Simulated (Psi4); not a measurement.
# AlCl3 (aluminium trichloride (monomer)): CCSD/6-311+G(d,p)

What is the energy change on altering one bond length of AlCl3 (aluminium trichloride (monomer)) at CCSD/6-311+G**? 

Program for the calculation: Psi4 1.11.

3 further runs of the same task are left out: 3 set aside as unsound or not needed.

## Step 1: The system as given

AlCl3 has 4 atoms, charge 0, and is taken as a singlet. SMILES: `Cl[Al](Cl)Cl`. The coordinates come from a PBE0-D4/def2-TZVP relaxation.

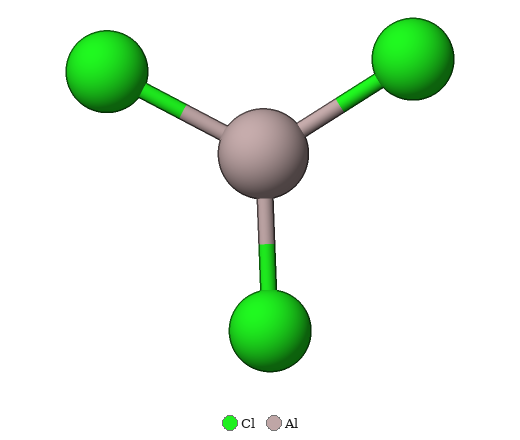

Viewed from a chosen angle; chlorine green, aluminium light grey.

## Step 2: A single-point energy at CCSD/6-311+G(d,p)

The input, input.json:

```json
{
 "schema_name": "qcschema_input",
 "schema_version": 1,
 "molecule": {
  "schema_name": "qcschema_molecule",
  "schema_version": 2,
  "symbols": ["Cl", "Al", "Cl", "Cl"],
  "geometry": [-2.14493364, -0.2049219, 3.26206413, 1.89e-05, 0.0, -3.779e-05, 3.29182732, -2.08631433, -0.30921589, -1.14691258, 2.29125513, -2.95282935],
  "molecular_charge": 0,
  "molecular_multiplicity": 1,
  "fix_symmetry": "c1",
  "fix_com": true,
  "fix_orientation": true
 },
 "driver": "energy",
 "model": {
  "method": "ccsd",
  "basis": "6-311+G**"
 },
 "keywords": {
  "puream": true,
  "e_convergence": 1e-09,
  "d_convergence": 1e-08,
  "scf_type": "pk",
  "num_frozen_docc": 20
 }
}
```

Run with:

```sh
psi4 --qcschema input.json -n 1 --memory 2200MB
```

stdout:

```text
[...]
  Running in c1 symmetry.
[...]
  Nuclear repulsion =  297.623989508481714
[...]
  Multiplicity = 1
[...]
  Nalpha       = 32
  Nbeta        = 32
[...]
    Number of basis functions: 120
[...]
   @RHF iter   1: -1620.63191708248314   -4.76938e-01   2.51122e-03 ADIIS/DIIS
[...]
   @RHF iter  10: -1620.67191232880600   -8.18545e-12   2.15143e-09 DIIS
[...]
    Orbital Energies [Eh]
    ---------------------
    Doubly Occupied:
       1A   -104.846932     2A   -104.846932     3A   -104.846929
       4A    -58.592121     5A    -10.574672     6A    -10.574670
       7A    -10.574660     8A     -8.042405     9A     -8.042404
      10A     -8.042402    11A     -8.040583    12A     -8.040582
      13A     -8.040580    14A     -8.040386    15A     -8.040385
      16A     -8.040383    17A     -4.998418    18A     -3.314978
      19A     -3.314071    20A     -3.314071    21A     -1.121769
      22A     -1.101569    23A     -1.101567    24A     -0.623812
      25A     -0.551565    26A     -0.551562    27A     -0.514151
      28A     -0.496598    29A     -0.496596    30A     -0.487749
      31A     -0.487747    32A     -0.468571
[...]
  @RHF Final Energy: -1620.67191232880600
   => Energetics <=
    Nuclear Repulsion Energy =            297.6239895084817135
    One-Electron Energy =               -2836.2481609529504567
    Two-Electron Energy =                 917.9522591156626277
    Total Energy =                      -1620.6719123288060018
[...]
 Multipole Moments:
 ------------------------------------------------------------------------------------
     Multipole            Electronic (a.u.)      Nuclear  (a.u.)        Total (a.u.)
 ------------------------------------------------------------------------------------
 L = 1.  Multiply by 2.5417464519 to convert [e a0] to [Debye]
 Dipole X            :          0.0001025           -0.0000756            0.0000269
 Dipole Y            :         -0.0003282            0.0003213           -0.0000069
 Dipole Z            :          0.0001215           -0.0001701           -0.0000486
 Magnitude           :                                                    0.0000560
[...]
      * MP2 total energy                      = -1621.130143379553147
[...]
      * CCSD total energy                     = -1621.166918206140281
[...]
```

The result, in JSON:

```text
{
 "driver": "energy",
 "model": {
  "method": "ccsd",
  "basis": "6-311+G**"
 },
 "success": true,
 "return_result": -1621.1669182061403,
 "properties": {
  "calcinfo_nbasis": 120,
  "calcinfo_nmo": 120,
  "calcinfo_nalpha": 32,
  "calcinfo_nbeta": 32,
  "calcinfo_natom": 4,
  "nuclear_repulsion_energy": 297.6239895084817,
  "return_energy": -1621.1669182061403,
  "scf_one_electron_energy": -2836.2481609529505,
  "scf_two_electron_energy": 917.9522591156626,
  "scf_dipole_moment": [2.6877552743442834e-05, -6.92968758853052e-06, -4.8607683235779575e-05],
  "scf_total_energy": -1620.671912328806,
  "scf_iterations": 10,
  "mp2_same_spin_correlation_energy": -0.12262678643133279,
  "mp2_opposite_spin_correlation_energy": -0.335604264305076,
  "mp2_singles_energy": -1.9526330605677114e-26,
  "mp2_doubles_energy": -0.4582310507364088,
  "mp2_correlation_energy": -0.4582310507364088,
  "mp2_total_energy": -1621.1301433795531,
  "ccsd_same_spin_correlation_energy": -0.11776740659600005,
  "ccsd_opposite_spin_correlation_energy": -0.37723847072749184,
  "ccsd_singles_energy": 0.0,
  "ccsd_doubles_energy": -0.4950058773234919,
  "ccsd_correlation_energy": -0.49500587732349194,
  "ccsd_total_energy": -1621.1669182061403,
  "ccsd_iterations": 13
 }
}
```

Run time: 56 s. Hardware: 1 thread of AMD EPYC 7B13 (Zen 3), shared host; peak memory 1.4 GiB.

## Step 3: The distorted shape, same level

The input, alcl3.json:

```json
{
  "schema_name": "qcschema_input",
  "schema_version": 1,
  "molecule": {
    "schema_name": "qcschema_molecule",
    "schema_version": 2,
    "symbols": ["Cl", "Al", "Cl", "Cl"],
    "geometry": [-2.46663872, -0.23565641, 3.75132368, 1.89e-05, 0.0, -3.779e-05, 3.29182732, -2.08631433, -0.30921589, -1.14691258, 2.29125513, -2.95282935],
    "molecular_charge": 0,
    "molecular_multiplicity": 1,
    "fix_symmetry": "c1",
    "fix_com": true,
    "fix_orientation": true
  },
  "driver": "energy",
  "model": {
    "method": "ccsd",
    "basis": "6-311+G**"
  },
  "keywords": {
    "reference": "rhf",
    "puream": true,
    "e_convergence": 1e-09,
    "d_convergence": 1e-08,
    "scf_type": "pk",
    "num_frozen_docc": 20
  }
}
```

Run with:

```sh
psi4 --qcschema alcl3.json -n 1 --memory 2200MB
```

stdout:

```text
[...]
  Running in c1 symmetry.
[...]
  Nuclear repulsion =  284.232422078956404
[...]
  Multiplicity = 1
[...]
  Nalpha       = 32
  Nbeta        = 32
[...]
    Number of basis functions: 120
[...]
   @RHF iter   1: -1620.59787013107643   -6.33332e-01   2.67612e-03 ADIIS/DIIS
[...]
   @RHF iter  11: -1620.65023777968077   -2.95586e-12   3.01341e-09 DIIS
[...]
    Orbital Energies [Eh]
    ---------------------
    Doubly Occupied:
       1A   -104.860858     2A   -104.860858     3A   -104.831277
       4A    -58.623185     5A    -10.588285     6A    -10.588277
       7A    -10.555000     8A     -8.056015     9A     -8.056014
      10A     -8.054119    11A     -8.054118    12A     -8.053921
      13A     -8.053921    14A     -8.022542    15A     -8.020928
      16A     -8.020799    17A     -5.024739    18A     -3.341895
      19A     -3.340927    20A     -3.339421    21A     -1.127894
      22A     -1.113646    23A     -1.063307    24A     -0.624240
      25A     -0.557402    26A     -0.533713    27A     -0.518505
      28A     -0.499095    29A     -0.493331    30A     -0.489841
      31A     -0.461946    32A     -0.457407
[...]
  @RHF Final Energy: -1620.65023777968077
   => Energetics <=
    Nuclear Repulsion Energy =            284.2324220789564038
    One-Electron Energy =               -2809.1904751391434729
    Two-Electron Energy =                 904.3078152805061336
    Total Energy =                      -1620.6502377796809924
[...]
 Multipole Moments:
 ------------------------------------------------------------------------------------
     Multipole            Electronic (a.u.)      Nuclear  (a.u.)        Total (a.u.)
 ------------------------------------------------------------------------------------
 L = 1.  Multiply by 2.5417464519 to convert [e a0] to [Debye]
 Dipole X            :          5.8125559           -5.4690620            0.3434939
 Dipole Y            :          0.5549728           -0.5221654            0.0328075
 Dipole Z            :         -8.8396457            8.3172422           -0.5224035
 Magnitude           :                                                    0.6260749
[...]
      * MP2 total energy                      = -1621.107973640624323
[...]
      * CCSD total energy                     = -1621.145205431540717
[...]
```

The result, in JSON:

```text
{
 "driver": "energy",
 "model": {
  "method": "ccsd",
  "basis": "6-311+G**"
 },
 "success": true,
 "return_result": -1621.1452054315407,
 "properties": {
  "calcinfo_nbasis": 120,
  "calcinfo_nmo": 120,
  "calcinfo_nalpha": 32,
  "calcinfo_nbeta": 32,
  "calcinfo_natom": 4,
  "nuclear_repulsion_energy": 284.2324220789564,
  "return_energy": -1621.1452054315407,
  "scf_one_electron_energy": -2809.1904751391435,
  "scf_two_electron_energy": 904.3078152805061,
  "scf_dipole_moment": [0.3434939398208332, 0.03280747166992215, -0.5224034859291891],
  "scf_total_energy": -1620.6502377796808,
  "scf_iterations": 11,
  "mp2_same_spin_correlation_energy": -0.12170015981197158,
  "mp2_opposite_spin_correlation_energy": -0.33603570113242004,
  "mp2_singles_energy": -4.35519587218508e-26,
  "mp2_doubles_energy": -0.4577358609443916,
  "mp2_correlation_energy": -0.4577358609443916,
  "mp2_total_energy": -1621.1079736406243,
  "ccsd_same_spin_correlation_energy": -0.11659399560138722,
  "ccsd_opposite_spin_correlation_energy": -0.3783736562594834,
  "ccsd_singles_energy": 0.0,
  "ccsd_doubles_energy": -0.4949676518608706,
  "ccsd_correlation_energy": -0.4949676518608717,
  "ccsd_total_energy": -1621.1452054315407,
  "ccsd_iterations": 16
 }
}
```

Run time: 56 s. Hardware: 1 thread of AMD EPYC 7B13 (Zen 3), shared host; peak memory 1.4 GiB.

## Step 4: What came out

Level: CCSD/6-311+G**, 20 core orbitals frozen.

| quantity | value |
| --- | --- |
| first shape: total energy | -1621.16692 Eh |
| first shape: HOMO energy (Hartree–Fock orbitals) | -12.75 eV |
| first shape: LUMO energy (Hartree–Fock orbitals) | 0.69 eV |
| first shape: HOMO–LUMO gap (Hartree–Fock orbitals) | 13.44 eV |
| first shape: correlation energy (20 core orbitals frozen) | -495.0 mEh |
| first shape: T1 diagnostic | 0.010 |
| distorted shape: total energy | -1621.14521 Eh |
| distorted shape: HOMO energy (Hartree–Fock orbitals) | -12.45 eV |
| distorted shape: LUMO energy (Hartree–Fock orbitals) | 0.32 eV |
| distorted shape: HOMO–LUMO gap (Hartree–Fock orbitals) | 12.77 eV |
| distorted shape: correlation energy (20 core orbitals frozen) | -495.0 mEh |
| distorted shape: T1 diagnostic | 0.011 |
| energy change with the Cl1–Al2 bond stretched from 2.069 to 2.379 Å | 0.591 eV |

With the Cl1–Al2 bond stretched from 2.069 to 2.379 Å the energy rises by 0.59 eV (57.0 kJ/mol). The first shape isn't relaxed at this level, so the change isn't measured from a minimum.
